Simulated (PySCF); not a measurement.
# Single-point calculation, with input and output: IF

System: IF (iodine monofluoride).
Method: RI-MP2/ma-def2-TZVP, RHF, core potentials def2-svp (PySCF 2.14.0).

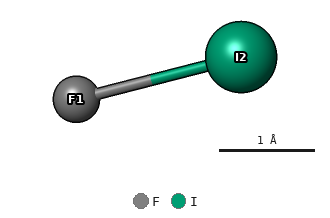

*The structure (ball-and-stick view, seen at an oblique angle; atoms are numbered from 1 in the order of the input).*

Input file (input.py)
```python
# iodine monofluoride
from pyscf import gto, mp
from pyscf import df
from rdkit import Chem

rd = Chem.MolFromMolFile('mol.sdf', removeHs=False, sanitize=False)
xyz = rd.GetConformer().GetPositions()
geom = [(a.GetSymbol(), tuple(x)) for a, x in zip(rd.GetAtoms(), xyz)]
for s, x in geom:
    print('%-2s %12.6f %12.6f %12.6f' % (s, *x))

system = gto.M(
    atom=geom,
    charge=0,
    basis='ma-def2-tzvp',
    spin=0,
    ecp={'I': 'def2-svp'},
    verbose=4,
    max_memory=1860,
)

mf = system.RHF()
mf = mf.density_fit(auxbasis=df.aug_etb(system, beta=2.0))
mf.kernel()

pt = mp.MP2(mf, frozen=5).density_fit().run()
energy = pt.e_tot
print('E(%s) = %.9f' % ('RI-MP2', energy))
dip = mf.dip_moment()
pop, q = mf.mulliken_pop()
```

File mol.sdf
```

     RDKit          3D

  2  1  0  0  0  0  0  0  0  0999 V2000
    0.0000    0.0000    0.0000 F   0  0  0  0  0  0  0  0  0  0  0  0
    0.0000    0.0000    1.9098 I   0  0  0  0  0  0  0  0  0  0  0  0
  2  1  1  0
M  END
$$$$
```

Launched with:
```bash
OMP_NUM_THREADS=1 python input.py
```

Log
```
F      0.000000     0.000000     0.000000
I      0.000000     0.000000     1.909800

PySCF version 2.14.0

[INPUT] num. atoms = 2
[INPUT] num. electrons = 34
[INPUT] charge = 0
[INPUT] spin (= nelec alpha-beta = 2S) = 0
[INPUT] symmetry False subgroup None
[INPUT] Mole.unit = angstrom
[INPUT] Symbol           X                Y                Z      unit          X                Y                Z       unit  Magmom
[INPUT]  1 F      0.000000000000   0.000000000000   0.000000000000 AA    0.000000000000   0.000000000000   0.000000000000 Bohr   0.0
[INPUT]  2 I      0.000000000000   0.000000000000   1.909800000000 AA    0.000000000000   0.000000000000   3.608998952694 Bohr   0.0

nuclear repulsion = 62.3441577426956
number of shells = 31
number of NR pGTOs = 149
number of NR cGTOs = 89
basis = ma-def2-tzvp
ecp = {'I': 'def2-svp'}
ETB for F: l = 0, exps = 0.160186532 * 2^n , n = 0..16
ETB for F: l = 1, exps = 0.15205803077219257 * 2^n , n = 0..13
ETB for F: l = 2, exps = 0.144342002 * 2^n , n = 0..10
ETB for F: l = 3, exps = 0.4968146771382665 * 2^n , n = 0..6
ETB for F: l = 4, exps = 1.71 * 2^n , n = 0..2
ETB for I: l = 0, exps = 0.08258613 * 2^n , n = 0..14
ETB for I: l = 1, exps = 0.0642077425345654 * 2^n , n = 0..12
ETB for I: l = 2, exps = 0.049919208 * 2^n , n = 0..12
ETB for I: l = 3, exps = 0.1302786656363965 * 2^n , n = 0..9
ETB for I: l = 4, exps = 0.20992970704729066 * 2^n , n = 0..8
ETB for I: l = 5, exps = 0.5478725165583688 * 2^n , n = 0..5
ETB for I: l = 6, exps = 0.88283616 * 2^n , n = 0..2

******** <class 'pyscf.df.df_jk.DFRHF'> ********
method = DFRHF
initial guess = minao
damping factor = 0
level_shift factor = 0
DIIS = <class 'pyscf.scf.diis.CDIIS'>
diis_start_cycle = 1
diis_space = 8
diis_damp = 0
SCF conv_tol = 1e-09
SCF conv_tol_grad = None
SCF max_cycles = 50
direct_scf = False
Set gradient conv threshold to 3.16228e-05
Initial guess from minao.
******** <class 'pyscf.df.df.DF'> ********
auxbasis = {'F': [[0, [np.float64(10497.984561152), 1]], [0, [np.float64(5248.992280576), 1]], [0, [np.float64(2624.496140288), 1]], [0, [np.float64(1312.248070144), 1]], [0, [np.float64(656.124035072), 1]], [0, [np.float64(328.062017536), 1]], [0, [np.float64(164.031008768), 1]], [0, [np.float64(82.015504384), 1]], [0, [np.float64(41.007752192), 1]], [0, [np.float64(20.503876096), 1]], [0, [np.float64(10.251938048), 1]], [0, [np.float64(5.125969024), 1]], [0, [np.float64(2.562984512), 1]], [0, [np.float64(1.281492256), 1]], [0, [np.float64(0.640746128), 1]], [0, [np.float64(0.320373064), 1]], [0, [np.float64(0.160186532), 1]], [1, [np.float64(1245.6593880858015), 1]], [1, [np.float64(622.8296940429008), 1]], [1, [np.float64(311.4148470214504), 1]], [1, [np.float64(155.7074235107252), 1]], [1, [np.float64(77.8537117553626), 1]], [1, [np.float64(38.9268558776813), 1]], [1, [np.float64(19.46342793884065), 1]], [1, [np.float64(9.731713969420325), 1]], [1, [np.float64(4.865856984710162), 1]], [1, [np.float64(2.432928492355081), 1]], [1, [np.float64(1.2164642461775406), 1]], [1, [np.float64(0.6082321230887703), 1]], [1, [np.float64(0.30411606154438514), 1]], [1, [np.float64(0.15205803077219257), 1]], [2, [np.float64(147.806210048), 1]], [2, [np.float64(73.903105024), 1]], [2, [np.float64(36.951552512), 1]], [2, [np.float64(18.475776256), 1]], [2, [np.float64(9.237888128), 1]], [2, [np.float64(4.618944064), 1]], [2, [np.float64(2.309472032), 1]], [2, [np.float64(1.154736016), 1]], [2, [np.float64(0.577368008), 1]], [2, [np.float64(0.288684004), 1]], [2, [np.float64(0.144342002), 1]], [3, [np.float64(31.796139336849055), 1]], [3, [np.float64(15.898069668424528), 1]], [3, [np.float64(7.949034834212264), 1]], [3, [np.float64(3.974517417106132), 1]], [3, [np.float64(1.987258708553066), 1]], [3, [np.float64(0.993629354276533), 1]], [3, [np.float64(0.4968146771382665), 1]], [4, [np.float64(6.84), 1]], [4, [np.float64(3.42), 1]], [4, [np.float64(1.71), 1]]], 'I': [[0, [np.float64(1353.09115392), 1]], [0, [np.float64(676.54557696), 1]], [0, [np.float64(338.27278848), 1]], [0, [np.float64(169.13639424), 1]], [0, [np.float64(84.56819712), 1]], [0, [np.float64(42.28409856), 1]], [0, [np.float64(21.14204928), 1]], [0, [np.float64(10.57102464), 1]], [0, [np.float64(5.28551232), 1]], [0, [np.float64(2.64275616), 1]], [0, [np.float64(1.32137808), 1]], [0, [np.float64(0.66068904), 1]], [0, [np.float64(0.33034452), 1]], [0, [np.float64(0.16517226), 1]], [0, [np.float64(0.08258613), 1]], [1, [np.float64(262.9949134215799), 1]], [1, [np.float64(131.49745671078995), 1]], [1, [np.float64(65.74872835539497), 1]], [1, [np.float64(32.87436417769749), 1]], [1, [np.float64(16.437182088848743), 1]], [1, [np.float64(8.218591044424372), 1]], [1, [np.float64(4.109295522212186), 1]], [1, [np.float64(2.054647761106093), 1]], [1, [np.float64(1.0273238805530465), 1]], [1, [np.float64(0.5136619402765232), 1]], [1, [np.float64(0.2568309701382616), 1]], [1, [np.float64(0.1284154850691308), 1]], [1, [np.float64(0.0642077425345654), 1]], [2, [np.float64(204.469075968), 1]], [2, [np.float64(102.234537984), 1]], [2, [np.float64(51.117268992), 1]], [2, [np.float64(25.558634496), 1]], [2, [np.float64(12.779317248), 1]], [2, [np.float64(6.389658624), 1]], [2, [np.float64(3.194829312), 1]], [2, [np.float64(1.597414656), 1]], [2, [np.float64(0.798707328), 1]], [2, [np.float64(0.399353664), 1]], [2, [np.float64(0.199676832), 1]], [2, [np.float64(0.099838416), 1]], [2, [np.float64(0.049919208), 1]], [3, [np.float64(66.70267680583501), 1]], [3, [np.float64(33.351338402917506), 1]], [3, [np.float64(16.675669201458753), 1]], [3, [np.float64(8.337834600729376), 1]], [3, [np.float64(4.168917300364688), 1]], [3, [np.float64(2.084458650182344), 1]], [3, [np.float64(1.042229325091172), 1]], [3, [np.float64(0.521114662545586), 1]], [3, [np.float64(0.260557331272793), 1]], [3, [np.float64(0.1302786656363965), 1]], [4, [np.float64(53.74200500410641), 1]], [4, [np.float64(26.871002502053205), 1]], [4, [np.float64(13.435501251026603), 1]], [4, [np.float64(6.717750625513301), 1]], [4, [np.float64(3.3588753127566506), 1]], [4, [np.float64(1.6794376563783253), 1]], [4, [np.float64(0.8397188281891627), 1]], [4, [np.float64(0.41985941409458133), 1]], [4, [np.float64(0.20992970704729066), 1]], [5, [np.float64(17.5319205298678), 1]], [5, [np.float64(8.7659602649339), 1]], [5, [np.float64(4.38298013246695), 1]], [5, [np.float64(2.191490066233475), 1]], [5, [np.float64(1.0957450331167375), 1]], [5, [np.float64(0.5478725165583688), 1]], [6, [np.float64(3.53134464), 1]], [6, [np.float64(1.76567232), 1]], [6, [np.float64(0.88283616), 1]]]}
init E= -352.987355463563
  HOMO = -0.993656067822742  LUMO = -0.814856147016066  gap/eV = 4.86539
cycle= 1 E= -395.256540503271  delta_E= -42.3  |g|= 2.61  |ddm|= 19.5
  HOMO = -0.185331642690043  LUMO = 0.0464846994826252  gap/eV = 6.30804
cycle= 2 E= -395.921995932642  delta_E= -0.665  |g|= 1.26  |ddm|=  4.7
  HOMO = -0.388713156353384  LUMO = 0.00104617631041037  gap/eV = 10.60589
cycle= 3 E= -396.092690778625  delta_E= -0.171  |g|= 0.192  |ddm|= 1.13
  HOMO = -0.402284708433713  LUMO = -0.00925011054426861  gap/eV = 10.69502
cycle= 4 E= -396.098152354484  delta_E= -0.00546  |g|= 0.101  |ddm|= 0.138
  HOMO = -0.402767574262207  LUMO = -0.00472799932820678  gap/eV = 10.83121
cycle= 5 E= -396.099694818317  delta_E= -0.00154  |g|= 0.0179  |ddm|= 0.0466
  HOMO = -0.403735423601896  LUMO = -0.00422800474415652  gap/eV = 10.87115
cycle= 6 E= -396.099967246502  delta_E= -0.000272  |g|= 0.00681  |ddm|= 0.0348
  HOMO = -0.40401547224421  LUMO = -0.00450487153694823  gap/eV = 10.87124
cycle= 7 E= -396.099987983134  delta_E= -2.07e-05  |g|= 0.00232  |ddm|= 0.00872
  HOMO = -0.404191090345011  LUMO = -0.00472086510263026  gap/eV = 10.87014
cycle= 8 E= -396.099990974589  delta_E= -2.99e-06  |g|= 0.000195  |ddm|= 0.00529
  HOMO = -0.404196835684753  LUMO = -0.00472940716990422  gap/eV = 10.87006
cycle= 9 E= -396.099990987306  delta_E= -1.27e-08  |g|= 2.02e-05  |ddm|= 0.000396
  HOMO = -0.404196525465492  LUMO = -0.00473213521167892  gap/eV = 10.86998
cycle= 10 E= -396.099990987414  delta_E= -1.08e-10  |g|= 3.06e-06  |ddm|= 2.46e-05
  HOMO = -0.404196855757548  LUMO = -0.00473228352286981  gap/eV = 10.86998
```

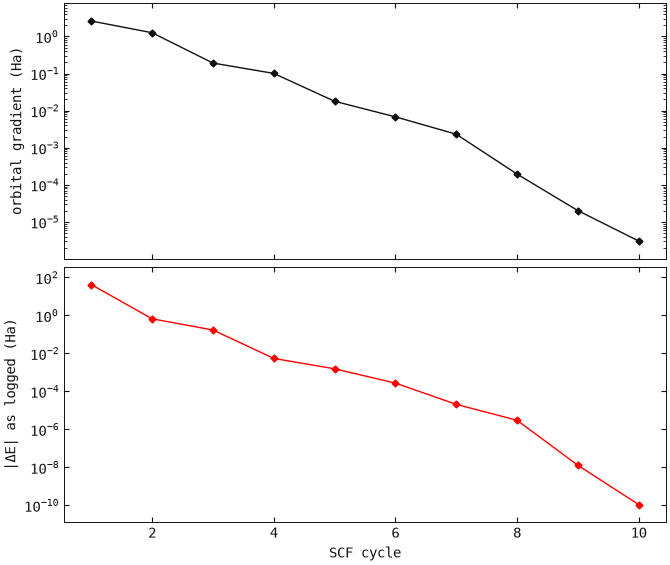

*Convergence of the self-consistent field: orbital gradient and size of the energy change against the SCF cycle.*

The residual falls at every step.

```
Extra cycle  E= -396.099990987414  delta_E= -3.98e-13  |g|= 1.81e-06  |ddm|= 3.55e-06
converged SCF energy = -396.099990987414

******** <class 'pyscf.mp.dfmp2.DFRMP2'> ********
nocc = 12, nmo = 84
frozen orbitals 5
ETB for F: l = 0, exps = 0.160186532 * 2^n , n = 0..16
ETB for F: l = 1, exps = 0.15205803077219257 * 2^n , n = 0..13
ETB for F: l = 2, exps = 0.144342002 * 2^n , n = 0..10
ETB for F: l = 3, exps = 0.4968146771382665 * 2^n , n = 0..6
ETB for F: l = 4, exps = 1.71 * 2^n , n = 0..2
ETB for I: l = 0, exps = 0.08258613 * 2^n , n = 0..14
ETB for I: l = 1, exps = 0.0642077425345654 * 2^n , n = 0..12
ETB for I: l = 2, exps = 0.049919208 * 2^n , n = 0..12
ETB for I: l = 3, exps = 0.1302786656363965 * 2^n , n = 0..9
ETB for I: l = 4, exps = 0.20992970704729066 * 2^n , n = 0..8
ETB for I: l = 5, exps = 0.5478725165583688 * 2^n , n = 0..5
ETB for I: l = 6, exps = 0.88283616 * 2^n , n = 0..2

WARN: Even tempered Gaussians are generated as DF auxbasis for  F I

mem_avail = 1673.20  mem_blk = 0.06  auxlen = 565

E(DFRMP2) = -396.847103256513  E_corr = -0.74711226909881
E(SCS-DFRMP2) = -396.78357502024  E_corr = -0.683584032825389
E_corr(same-spin) = -0.245712334722904
E_corr(oppo-spin) = -0.501399934375906
E(RI-MP2) = -396.847103257
Dipole moment(X, Y, Z, Debye):  0.00000, -0.00000,  2.31160
 ** Mulliken pop  **
pop of  0 F 1s            0.77381
pop of  0 F 2s            1.19978
pop of  0 F 3s            0.59958
pop of  0 F 4s            1.01567
pop of  0 F 5s            0.37729
pop of  0 F 6s           -0.02423
pop of  0 F 2px           0.80623
pop of  0 F 2py           0.80623
pop of  0 F 2pz           0.59645
pop of  0 F 3px           0.79972
pop of  0 F 3py           0.79972
pop of  0 F 3pz           0.67832
pop of  0 F 4px           0.35116
pop of  0 F 4py           0.35116
pop of  0 F 4pz           0.25202
pop of  0 F 5px          -0.01224
pop of  0 F 5py          -0.01224
pop of  0 F 5pz          -0.02086
pop of  0 F 3dxy          0.00000
pop of  0 F 3dyz          0.00007
pop of  0 F 3dz^2         0.00021
pop of  0 F 3dxz          0.00007
pop of  0 F 3dx2-y2       0.00000
pop of  0 F 4dxy          0.00000
pop of  0 F 4dyz          0.00201
pop of  0 F 4dz^2         0.00568
pop of  0 F 4dxz          0.00201
pop of  0 F 4dx2-y2       0.00000
pop of  0 F 4f-3          0.00000
pop of  0 F 4f-2          0.00000
pop of  0 F 4f-1          0.00006
pop of  0 F 4f+0          0.00015
pop of  0 F 4f+1          0.00006
pop of  0 F 4f+2          0.00000
pop of  0 F 4f+3          0.00000
pop of  1 I 4s            0.18609
pop of  1 I 5s           -0.77013
pop of  1 I 6s            1.58464
pop of  1 I 7s            1.00557
pop of  1 I 8s            1.14117
pop of  1 I 9s            0.82341
pop of  1 I 10s           0.02379
pop of  1 I 4px          -0.16612
pop of  1 I 4py          -0.16612
pop of  1 I 4pz          -0.15502
pop of  1 I 5px           2.15582
pop of  1 I 5py           2.15582
pop of  1 I 5pz           2.12612
pop of  1 I 6px           0.53619
pop of  1 I 6py           0.53619
pop of  1 I 6pz           0.19488
pop of  1 I 7px           1.10338
pop of  1 I 7py           1.10338
pop of  1 I 7pz           0.29130
pop of  1 I 8px           0.38354
pop of  1 I 8py           0.38354
pop of  1 I 8pz           0.03133
pop of  1 I 9px           0.00474
pop of  1 I 9py           0.00474
pop of  1 I 9pz           0.00055
pop of  1 I 4dxy          1.84726
pop of  1 I 4dyz          1.84875
pop of  1 I 4dz^2         1.85071
pop of  1 I 4dxz          1.84875
pop of  1 I 4dx2-y2       1.84726
pop of  1 I 5dxy          0.14924
pop of  1 I 5dyz          0.15343
pop of  1 I 5dz^2         0.16852
pop of  1 I 5dxz          0.15343
pop of  1 I 5dx2-y2       0.14924
pop of  1 I 6dxy          0.00348
pop of  1 I 6dyz          0.02441
pop of  1 I 6dz^2         0.02504
pop of  1 I 6dxz          0.02441
pop of  1 I 6dx2-y2       0.00348
pop of  1 I 4f-3          0.00000
pop of  1 I 4f-2          0.00000
pop of  1 I 4f-1          0.00868
pop of  1 I 4f+0          0.01762
pop of  1 I 4f+1          0.00868
pop of  1 I 4f+2          0.00000
pop of  1 I 4f+3          0.00000
pop of  1 I 5f-3          0.00000
pop of  1 I 5f-2          0.00001
pop of  1 I 5f-1          0.00017
pop of  1 I 5f+0          0.00055
pop of  1 I 5f+1          0.00017
pop of  1 I 5f+2          0.00001
pop of  1 I 5f+3          0.00000
 ** Mulliken atomic charges  **
charge of    0F =     -0.34787
charge of    1I =      0.34787
```

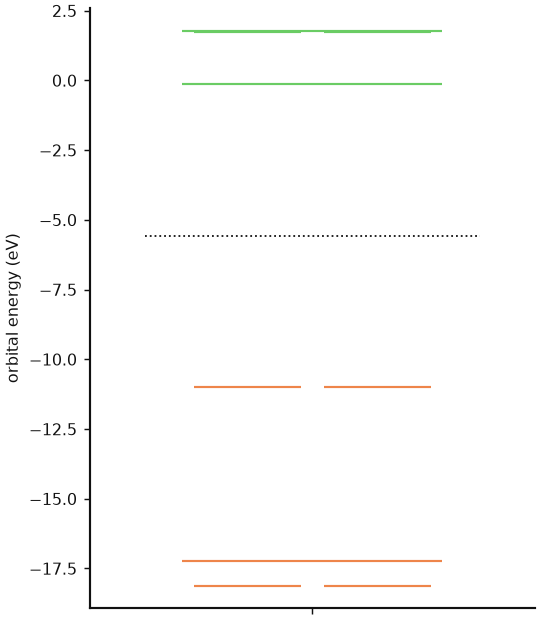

*Orbital energies near the frontier (SCF reference); the dotted line parts filled from empty levels, and levels within 0.02 eV of each other stand side by side.*

Highest filled −11.00 eV, lowest empty −0.13 eV, 10.87 eV apart.

Results in brief

| quantity | value |
| --- | --- |
| outcome | converged |
| total energy | −396.847103 hartree |
| SCF energy | −396.099991 hartree |
| correlation energy | −0.747112 hartree |
| basis functions | 89 |
| HOMO of the SCF reference | −11.00 eV |
| LUMO of the SCF reference | −0.13 eV |
| hardware | 1 thread of Arm Neoverse V2, 24 GiB of memory available, shared host |
| wall time | 1.5 s |
| peak memory | 0.22 GiB |
